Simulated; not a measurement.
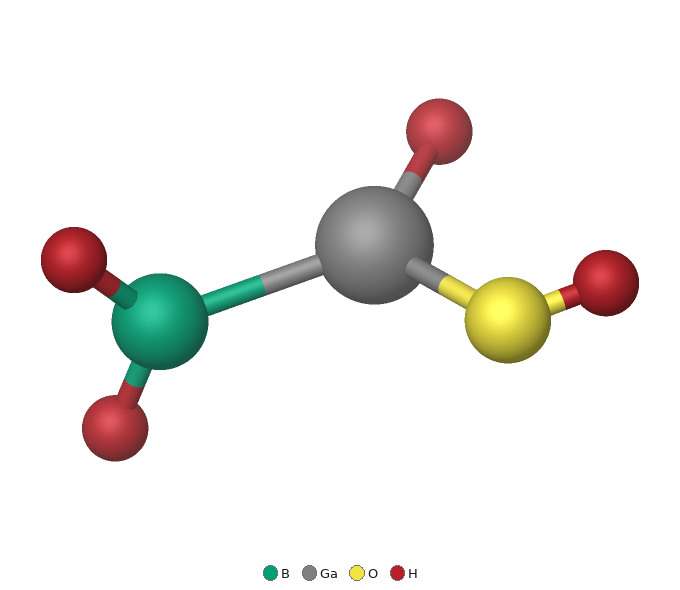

Source: calculation with the program.

Description:

The molecule is BGaH4O. As SMILES it reads `[BH2][GaH][OH]`. Among its groups: B–H bond. The point group is Cs. Coordination: 1 B trigonal planar; 1 Ga trigonal planar; 1 O bent.

The PBE0-D4/def2-TZVP relaxation behind this (7 atoms in its input) took 30 s (wall time) on 2 threads of Arm Neoverse V1. The host was shared with other jobs. The program was a development build.
